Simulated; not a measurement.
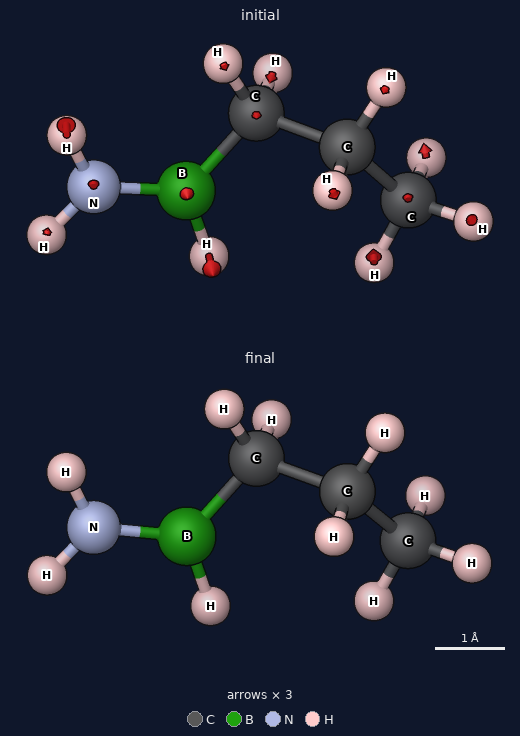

The structure of C3H10BN before (top) and after (bottom) a relaxation, at one scale. The red arrows give the displacements, 3 times their true length.

Style: ball-and-stick. Shown at a tilt.

The start comes from PBE-D4/def2-SVP.

These are results of an electronic-structure code, RKS PBE0-D4/def2-TZVP, not measurements.

Input
```yaml
crystal:
  periodic: [false, false, false]
  atoms:
    - {symbol: C, position_ang: [-0.384294, -2.005808, -0.202978]}
    - {symbol: C, position_ang: [0.654958, -1.054927, 0.396220]}
    - {symbol: C, position_ang: [0.714817, 0.330880, -0.283368]}
    - {symbol: B, position_ang: [-0.573806, 1.238565, -0.115214]}
    - {symbol: N, position_ang: [-0.479182, 2.578497, 0.286013]}
    - {symbol: H, position_ang: [-0.189576, -2.181402, -1.282526]}
    - {symbol: H, position_ang: [-0.370520, -2.993112, 0.302666]}
    - {symbol: H, position_ang: [-1.411955, -1.598715, -0.118696]}
    - {symbol: H, position_ang: [1.656648, -1.535788, 0.338813]}
    - {symbol: H, position_ang: [0.453656, -0.926734, 1.483495]}
    - {symbol: H, position_ang: [0.862628, 0.175139, -1.379719]}
    - {symbol: H, position_ang: [1.623087, 0.876306, 0.060329]}
    - {symbol: H, position_ang: [-1.699371, 0.815323, -0.338608]}
    - {symbol: H, position_ang: [0.408704, 3.038048, 0.500347]}
    - {symbol: H, position_ang: [-1.287693, 3.193029, 0.382525]}
basis:
  gaussian: {orbitals: def2-TZVP}
hamiltonian: {xc: pbe0, dispersion: d4}
relax: {f_tol: 0.005, max_steps: 150}
```

Run as
```bash
dft run in.yaml --threads 4 --pin off --events-out ev --progress --plain --max-ram 10444MiB
```

### What changed between the two?

The largest move after the best rigid fit is that of H13, 0.23 Å. By element the largest moves are H 0.23 Å, B 0.08 Å, N 0.05 Å, C 0.05 Å. Some distances before and after: B4–H13 1.223 → 1.202 Å, C2–H10 1.113 → 1.096 Å, C1–H6 1.111 → 1.094 Å, C3–H11 1.117 → 1.101 Å. The energy falls by 1.34 kcal/mol in 13 geometry steps. The largest force component goes from 0.59 to 0.0028 eV/Å.

Cost: the PBE0-D4/def2-TZVP relaxation behind this (15 atoms in its input) took 37 s (wall time) on 4 threads of Arm Neoverse V2. The host was shared, and the program was a development build.
